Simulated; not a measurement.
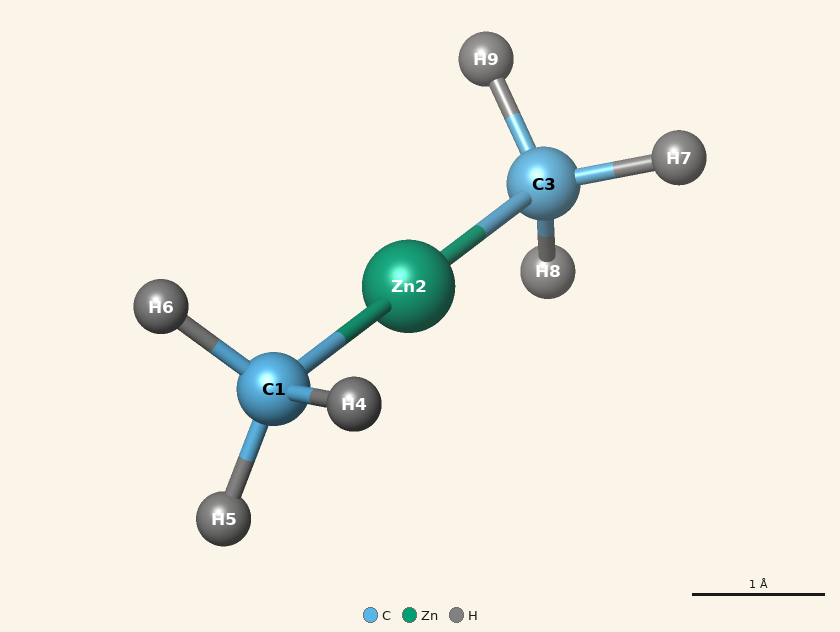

The view is orthographic, and the bar gives the scale. The computed structure is the end point of a PBE0-D4/def2-TZVP optimisation. No frequency run is at hand to confirm it as a minimum.

Give an XYZ file in the frame of the picture: x to the right, y up, z towards the viewer, origin at the mean of the atomic positions.

```xyz
9
C2H6Zn
C   -1.03  -0.78   1.45
Zn   0.00   0.00   0.00
C    1.03   0.78  -1.45
H   -0.41  -0.90   2.35
H   -1.41  -1.77   1.18
H   -1.88  -0.15   1.71
H    2.06   0.98  -1.14
H    1.06   0.11  -2.32
H    0.59   1.73  -1.78
```

Run time: the run behind this (9 atoms in its input) took 2.9 s of wall time on 8 threads (processor not recorded). The program was a development build.
